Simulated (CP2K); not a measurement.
# CH2InNO (InH2(NCO)): PM3

What is the vertical electron affinity of CH2InNO (InH2(NCO)) at PM3? 

Program for the calculation: CP2K 2026.2.

1 further run of the same task is left out (it didn't finish).

### Step 1. The system as given

CH2InNO: 6 atoms, total charge 0, spin state singlet. As SMILES, `[H][In]([H])[N]=C=O`. The shape comes from GFN2-xTB, which is rough for such elements, and wasn't checked as a minimum.

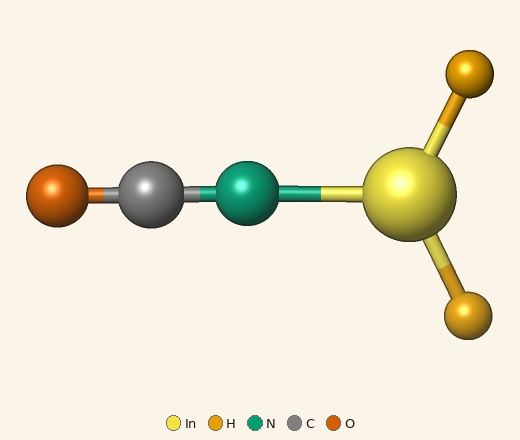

The structure, seen from a chosen angle (indium yellow, hydrogen amber, nitrogen teal, carbon grey, oxygen orange).

### Step 2. Energy and gradient at PM3

molecule.xyz

```xyz
6

In     0.670610     1.168650     0.003980
H      2.361330     1.040140     0.052710
H     -0.277340     2.573610    -0.027680
N     -0.339830    -0.565400    -0.024730
C     -0.922480    -1.604100    -0.008640
O     -1.492300    -2.612900     0.004370
```

calc.inp

```
&FORCE_EVAL
  METHOD Quickstep
  &DFT
    &QS
      METHOD PM3
      EPS_DEFAULT 1.0E-10
      &SE
        &COULOMB
          CUTOFF [angstrom] 50
          RC_RANGE [angstrom] 0
        &END COULOMB
        &EXCHANGE
          CUTOFF [angstrom] 50
          RC_RANGE [angstrom] 0
        &END EXCHANGE
      &END SE
    &END QS
    &POISSON
      PERIODIC NONE
      POISSON_SOLVER ANALYTIC
    &END POISSON
    &SCF
      SCF_GUESS ATOMIC
      EPS_SCF 1.0E-06
      MAX_SCF 30
      &OT
        MINIMIZER DIIS
        PRECONDITIONER FULL_SINGLE_INVERSE
      &END OT
      &OUTER_SCF
        EPS_SCF 1.0E-06
        MAX_SCF 5
      &END OUTER_SCF
    &END SCF
    &PRINT
      &MOMENTS
        PERIODIC F
        REFERENCE COM
        MAX_MOMENT 1
      &END MOMENTS
      &MO_CUBES
        NLUMO 1
        NHOMO -1
        WRITE_CUBE F
      &END MO_CUBES
      &HIRSHFELD OFF
      &END HIRSHFELD
    &END PRINT
  &END DFT
  # structure
  &SUBSYS
    # vacuum box
    &CELL
      ABC 11.9 13.2 8.1
      PERIODIC NONE
    &END CELL
    &TOPOLOGY
      COORD_FILE_NAME molecule.xyz
      COORD_FILE_FORMAT XYZ
      &CENTER_COORDINATES
      &END CENTER_COORDINATES
    &END TOPOLOGY
  &END SUBSYS
  &PRINT
    &FORCES ON
    &END FORCES
  &END PRINT
&END FORCE_EVAL
&GLOBAL
  PROJECT calc
  RUN_TYPE ENERGY_FORCE
  PRINT_LEVEL MEDIUM
&END GLOBAL
```

Run with:

```bash
$ OMP_NUM_THREADS=1 cp2k.psmp -i calc.inp > calc.out 2>&1
```

The program printed:

```text
CP2K| version string:                                       CP2K version 2026.2
 CP2K| Input file name                                                  calc.inp

 GLOBAL| Basis set file name                                           BASIS_SET
 GLOBAL| Potential file name                                           POTENTIAL
 GLOBAL| Coordinate file name                                       molecule.xyz
 GLOBAL| Method name                                                        CP2K
 GLOBAL| Project name                                                       calc
 GLOBAL| Run type                                                   ENERGY_FORCE
 GLOBAL| FFT library                                                       FFTW3
 GLOBAL| Diagonalization library                                       ScaLAPACK
 GLOBAL| Global print level                                               MEDIUM
 GLOBAL| Total number of message passing processes                             1
 GLOBAL| Number of threads for this process                                    1
 GLOBAL| CPU model name                                                  UNKNOWN

 CELL| Volume [angstrom^3]:                                          1272.348000
 CELL| Vector a [angstrom]:      11.900     0.000     0.000   |a| =    11.900000
 CELL| Vector b [angstrom]:       0.000    13.200     0.000   |b| =    13.200000
 CELL| Vector c [angstrom]:       0.000     0.000     8.100   |c| =     8.100000
 CELL| Angle (b,c), alpha [degree]:                                    90.000000
 CELL| Angle (a,c), beta  [degree]:                                    90.000000
 CELL| Angle (a,b), gamma [degree]:                                    90.000000
 CELL| Numerically orthorhombic:                                             YES
 CELL| Periodicity                                                          NONE

 GENERATE|  Preliminary Number of Bonds generated:                             0
 GENERATE|  Achieved consistency in connectivity generation.

                                   2008 - 2015

 SEMIEMPIRICAL|                             Coulomb Integral cutoff/taper values
 SEMIEMPIRICAL| Cutoff [a.u.]                                             94.486
 SEMIEMPIRICAL| Taper  [a.u.]                                             94.486
 SEMIEMPIRICAL| Range  [a.u.]                                              0.000

 SEMIEMPIRICAL|                            Exchange Integral cutoff/taper values
 SEMIEMPIRICAL| Cutoff [a.u.]                                             94.486
 SEMIEMPIRICAL| Taper  [a.u.]                                             94.486
 SEMIEMPIRICAL| Range  [a.u.]                                              0.000

 ATOMIC KIND INFORMATION

  1. Atomic kind: In                                    Number of atoms:       1

     Orbital Basis Set                                             Indium_STO-6G

       Number of orbital shell sets:                                           2
       Number of orbital shells:                                               2
       Number of primitive Cartesian functions:                               12
       Number of Cartesian basis functions:                                    4
       Number of spherical basis functions:                                    4
       Norm type:                                                              2

     AE Potential information for                                         Indium
       Gaussian exponent of the core charge distribution:               0.964506
       Electronic configuration (s p d ...):                       2   1   0   0

  2. Atomic kind: H                                     Number of atoms:       2

     Orbital Basis Set                                           Hydrogen_STO-6G

       Number of orbital shell sets:                                           1
       Number of orbital shells:                                               1
       Number of primitive Cartesian functions:                                6
       Number of Cartesian basis functions:                                    1
       Number of spherical basis functions:                                    1
       Norm type:                                                              2

     AE Potential information for                                       Hydrogen
       Gaussian exponent of the core charge distribution:              12.500000
       Electronic configuration (s p d ...):                       1   0   0   0

  3. Atomic kind: N                                     Number of atoms:       1

     Orbital Basis Set                                           Nitrogen_STO-6G

       Number of orbital shell sets:                                           2
       Number of orbital shells:                                               2
       Number of primitive Cartesian functions:                               12
       Number of Cartesian basis functions:                                    4
       Number of spherical basis functions:                                    4
       Norm type:                                                              2

     AE Potential information for                                       Nitrogen
       Gaussian exponent of the core charge distribution:               3.555556
       Electronic configuration (s p d ...):                       2   3   0   0

  4. Atomic kind: C                                     Number of atoms:       1

     Orbital Basis Set                                             Carbon_STO-6G

[... 107 lines left out ...]
  Step     Update method      Time    Convergence         Total energy    Change
  ------------------------------------------------------------------------------
     1 OT DIIS     0.80E-01    0.0     0.36431243       -20.1896049320 -2.02E+01
     2 OT DIIS     0.80E-01    0.0     0.21844520       -21.5160941156 -1.33E+00
     3 OT DIIS     0.80E-01    0.0     0.20881646       -22.0632583743 -5.47E-01
[... 26 lines of this table left out ...]
    30 OT DIIS     0.80E-01    0.0     0.00048328       -24.1629996314 -2.48E-05

  Leaving inner SCF loop after reaching    30 steps.

  Core-core repulsion energy [eV]:                            915.25261778496440
  Core Hamiltonian energy [eV]:                             -1045.20500073472681
  Two-electron integral energy [eV]:                        -1055.11255029314361
  Electronic energy [eV]:                                   -1572.76127588129884

  Total energy [eV]:                                         -657.50865809633422

  Atomic reference energy [eV]:                               658.23477566367512
  Heat of formation [kcal/mol]:                                16.74467021992497

  outer SCF iter =    1 RMS gradient =   0.48E-03 energy =        -24.1629996314

  ----------------------------------- OT ---------------------------------------
  Minimizer      : DIIS                : direct inversion
                                         in the iterative subspace
                                         using   7 DIIS vectors
                                         safer DIIS on
  Preconditioner : FULL_SINGLE_INVERSE : inversion of
                                         H + eS - 2*(Sc)(c^T*H*c+const)(Sc)^T
  Precond_solver : DEFAULT
  stepsize       :    0.08000000                  energy_gap     :    0.08000000
  eps_taylor     :   0.10000E-15                  max_taylor     :             4
  ----------------------------------- OT ---------------------------------------

  Step     Update method      Time    Convergence         Total energy    Change
  ------------------------------------------------------------------------------
     1 OT DIIS     0.80E-01    0.0     0.00145996       -24.1630187195 -1.91E-05
     2 OT DIIS     0.80E-01    0.0     0.00112859       -24.1630458156 -2.71E-05
     3 OT DIIS     0.80E-01    0.0     0.00045326       -24.1630867626 -4.09E-05
[... 11 lines of this table left out ...]
    15 OT DIIS     0.80E-01    0.0     0.00000081       -24.1630988658 -7.49E-11

  *** SCF run converged in    15 steps ***

  Core-core repulsion energy [eV]:                            915.25261778496440
  Core Hamiltonian energy [eV]:                             -1045.02081139201982
  Two-electron integral energy [eV]:                        -1055.48632959090446
  Electronic energy [eV]:                                   -1572.76397618747205

  Total energy [eV]:                                         -657.51135840250765

  Atomic reference energy [eV]:                               658.23477566367512
  Heat of formation [kcal/mol]:                                16.68239967531737

  outer SCF iter =    2 RMS gradient =   0.81E-06 energy =        -24.1630988658
  outer SCF loop converged in   2 iterations or   45 steps

 POPULATION ANALYSIS

  # Atom   Element   Kind        Atomic population                    Net charge
       1      In        1                 2.926575                      0.073425
       2      H         2                 0.943576                      0.056424
       3      H         2                 0.943321                      0.056679
       4      N         3                 5.233788                     -0.233788
       5      C         4                 3.702242                      0.297758
       6      O         5                 6.250498                     -0.250498
 # Total charge                          20.000000                     -0.000000

 SE_DIPOLE| Dipole type                                             non-periodic
 SE_DIPOLE| Moment [a.u.]          -0.31768812      -0.54555494      -0.00334875
 SE_DIPOLE| Moment [Debye]         -0.80748257      -1.38666222      -0.00851168
 SE_DIPOLE| Derivative [a.u.]       0.00000000       0.00000000       0.00000000

 *** WARNING in qs_scf_post_se.F:140 :: Printing of MO cube files not ***
 *** implemented for Semi-Empirical method.                           ***

 ENERGY| Total FORCE_EVAL ( QS ) energy [hartree]            -24.163098865873245

 FORCES| Atomic forces [hartree/bohr]
 FORCES|   Atom     x               y               z               |f|
 FORCES|      1 -6.29380704E-03 -1.13527601E-02 -1.70682792E-05   1.29806571E-02
 FORCES|      2 -1.88109181E-03 -7.85484947E-04 -1.28108599E-04   2.04252413E-03
 FORCES|      3  1.03932191E-04 -1.74793994E-03 -7.04032506E-05   1.75244188E-03
 FORCES|      4  4.37425868E-02  7.77865899E-02 -8.25514083E-04   8.92460024E-02
 FORCES|      5  1.35270861E-03  1.49796098E-03  3.24341142E-04   2.04423699E-03
 FORCES|      6 -3.70243287E-02 -6.53983660E-02  7.16753070E-04   7.51549128E-02
 FORCES| Sum     5.55111512E-17 -5.68989300E-16 -1.56125113E-17
 FORCES| Total atomic force                                       5.71903892E-16

 MEMORY| Estimated peak process memory [MiB]                                 139

 -------------------------------------------------------------------------------
 ----                             MULTIGRID INFO                            ----
 -------------------------------------------------------------------------------
 total grid count     :          2970              cutoff [a.u.]            1.00

 -------------------------------------------------------------------------------
 -                                                                             -
 -                                T I M I N G                                  -
 -                                                                             -
 -------------------------------------------------------------------------------
 SUBROUTINE                       CALLS  ASD         SELF TIME        TOTAL TIME
                                MAXIMUM       AVERAGE  MAXIMUM  AVERAGE  MAXIMUM
 CP2K                                 1  1.0    0.004    0.004    0.500    0.500
 qs_forces                            1  2.0    0.000    0.000    0.487    0.487
 qs_energies                          1  3.0    0.000    0.000    0.485    0.485
 scf_env_do_scf                       1  4.0    0.000    0.000    0.481    0.481
 scf_env_do_scf_inner_loop           45  5.0    0.004    0.004    0.467    0.467
 qs_scf_new_mos                      45  6.0    0.000    0.000    0.424    0.424
 qs_scf_loop_do_ot                   45  7.0    0.000    0.000    0.424    0.424
 ot_scf_mini                         45  8.0    0.001    0.001    0.403    0.403
 dbcsr_multiply_generic             899 11.2    0.025    0.025    0.367    0.367
 ot_mini                             45  9.0    0.000    0.000    0.277    0.277
 qs_ot_get_derivative                45 10.0    0.000    0.000    0.231    0.231
 make_m2s                          1798 12.2    0.011    0.011    0.148    0.148
 qs_ot_get_derivative_diag           29 11.0    0.001    0.001    0.123    0.123
 multiply_cannon                    899 12.2    0.062    0.062    0.106    0.106
 qs_ot_get_p                         47  8.9    0.000    0.000    0.088    0.088
 -------------------------------------------------------------------------------

 -------------------------------------------------------------------------------
```

Wall time 0.89 s (1 thread of Arm Neoverse N1, shared host); peak memory 0.14 GiB.

(Part 1 of 2 ends here.)
